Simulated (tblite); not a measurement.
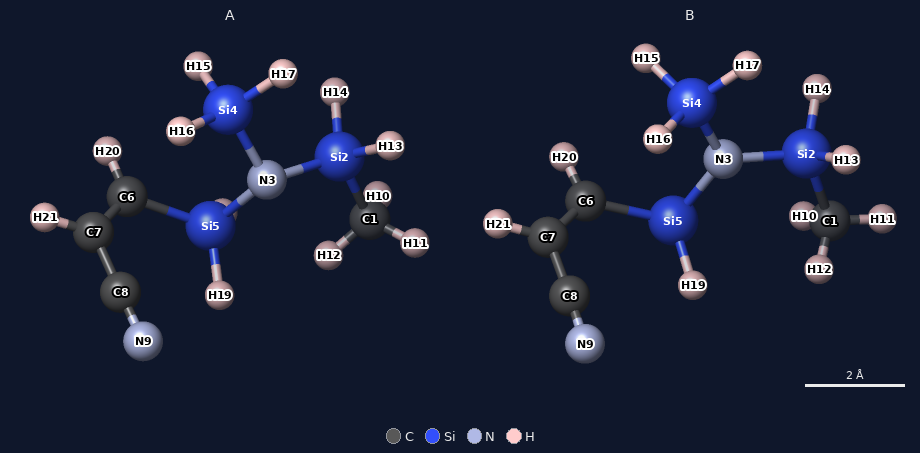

Two geometries of C$_{4}$H$_{12}$N$_{2}$Si$_{3}$, drawn at one scale. One is the start of a relaxation, the other its converged end. Style: ball-and-stick. Shown at a tilt.

Method: GFN2-xTB geometry optimisation, gas phase in tblite. 

### Which of the two is the end point?

Structure B is the relaxed one. After 117 geometry steps the energy has fallen by 17.3 kcal/mol. The atom that moves furthest after the best rigid fit is an H atom (0.85 Å). By element the largest moves are H 0.85 Å, N 0.55 Å, C 0.23 Å, Si 0.17 Å. Near-neighbour distances that change, for instance: N–Si 1.802 → 1.749 Å, H–Si 1.507 → 1.468 Å, N–Si 1.777 → 1.741 Å, C–H 1.117 → 1.085 Å. Among the angles between lasting bonds that change: Si–N–Si 111.9° → 120.7°, Si–N–Si 110.9° → 118.6°, Si–C–C 118.1° → 125.7°. Among other motions, groups turn about C–Si by about 65°.

Timing: a run of the GFN2-xTB geometry optimisation behind this (21 atoms in its input) needed 2.6 s (wall time) on one thread of Intel Xeon, with a peak memory of 0.18 GiB. The host was shared with other jobs, which can slow a run.
